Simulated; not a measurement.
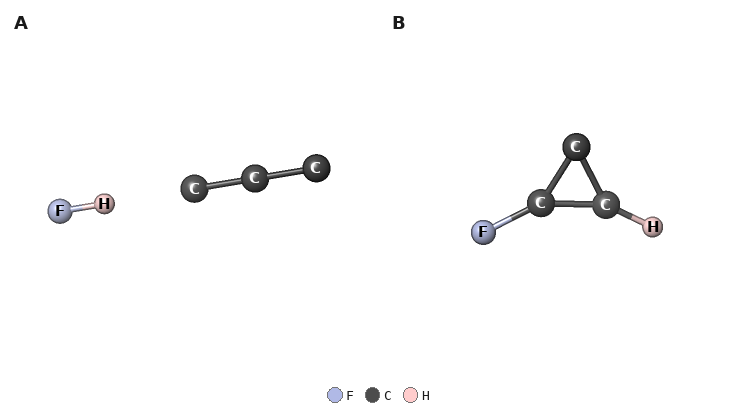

2 stationary structures of one formula. Geometries: PBE0-D4/def2-TZVP. Electronic energies: RHF-CCSD(T) (frozen core)/def2-TZVPP, without zero-point energy. No frequency run is at hand to confirm each as a minimum.

> Rank them by energy, lowest first.

B is lowest (Cs); A lies 2.251 eV above it (C∞v).

Give E(B) − E(A) in eV at these levels too: PBE-D4/def2-TZVPP; B3LYP-D4/def2-TZVPP; PBE0-D4/def2-TZVPP; RHF-CCSD(T) (frozen core)/def2-TZVPP; PBE0-D4/def2-TZVP; ωB97M-V/def2-TZVPP; r2SCAN-D4/def2-TZVPP.

```tsv
level	E(B) − E(A) (eV)
PBE-D4/def2-TZVPP	−2.654
B3LYP-D4/def2-TZVPP	−2.379
PBE0-D4/def2-TZVPP	−2.935
RHF-CCSD(T) (frozen core)/def2-TZVPP	−2.251
PBE0-D4/def2-TZVP	−2.977
ωB97M-V/def2-TZVPP	−2.657
r2SCAN-D4/def2-TZVPP	−2.759
```

Cost: 14 timed runs behind this (inputs of 5 atoms) took 0.55 to 11 s of wall time each (median 0.98 s), on 2 threads of Intel Xeon 6975P-C. The hosts were shared with other jobs. The program was a development build.
